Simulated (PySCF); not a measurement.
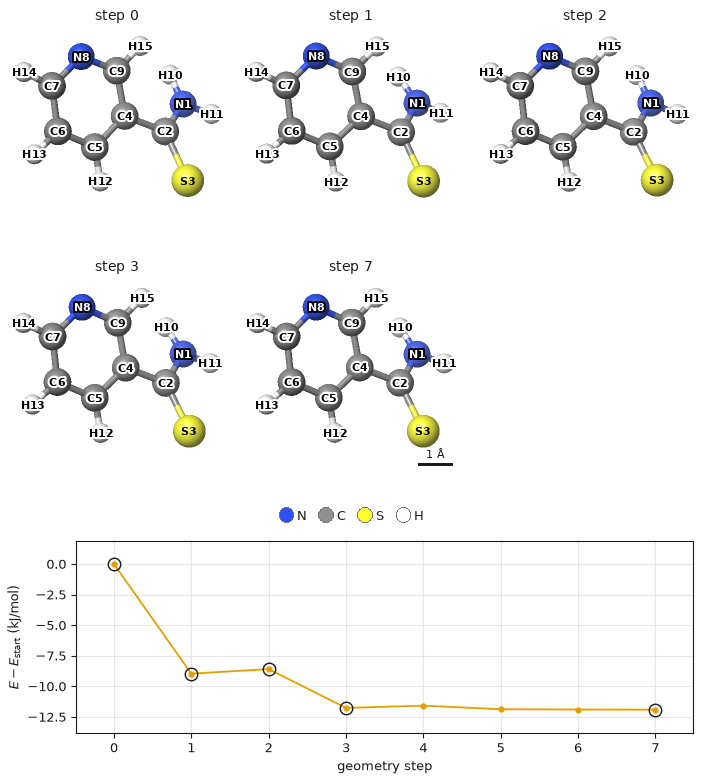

Frames of a relaxation of C₆H₆N₂S, marked on the history of the run. The picture is a ball-and-stick view, seen at a tilt.

The start comes from GFN2-xTB. Its atoms were then displaced at random by about 0.01 Å.

The calculation used PBE0-D3(BJ)/def2-TZVP geometry optimisation, gas phase in PySCF 2.14.0, density-fitted response routines. 

What happens along the run?

Over 7 geometry steps the energy falls by 11.9 kJ/mol. H10 moves most after the best rigid fit: 0.13 Å. By element the largest moves are H 0.13 Å, S 0.05 Å, C 0.04 Å, N 0.03 Å. Near-neighbour distances that change, for instance: N1–H11 1.035 → 1.006 Å, C7–H14 1.059 → 1.086 Å, C5–H12 1.061 → 1.084 Å, C2–C4 1.500 → 1.479 Å. Among the angles between lasting bonds that change: C2–N1–H10 124.8° → 121.6°, C4–C9–N8 121.4° → 124.1°, C5–C4–C9 120.1° → 117.4°. From step 0 to 1: H atoms move most (0.20 Å), energy −8.96 kJ/mol. From step 1 to 2: H10 moves most (0.21 Å), energy +0.37 kJ/mol. From step 2 to 3: H10 moves most (0.10 Å), energy −3.17 kJ/mol. From step 3 to 7: S3 moves most (0.02 Å), energy −0.14 kJ/mol.

```json
{"step": "0", "E − E(0), kJ/mol": "0.00"}
{"step": "1", "E − E(0), kJ/mol": "-8.96"}
{"step": "2", "E − E(0), kJ/mol": "-8.59"}
{"step": "3", "E − E(0), kJ/mol": "-11.76"}
{"step": "4", "E − E(0), kJ/mol": "-11.58"}
{"step": "5", "E − E(0), kJ/mol": "-11.87"}
{"step": "6", "E − E(0), kJ/mol": "-11.89"}
{"step": "7", "E − E(0), kJ/mol": "-11.90"}
```

Cost: the PBE0-D3(BJ)/def2-TZVP geometry optimisation behind this (15 atoms in its input) took 11 min on 2 threads of AMD EPYC, with a peak memory of 2.1 GiB. The host was shared with other jobs.
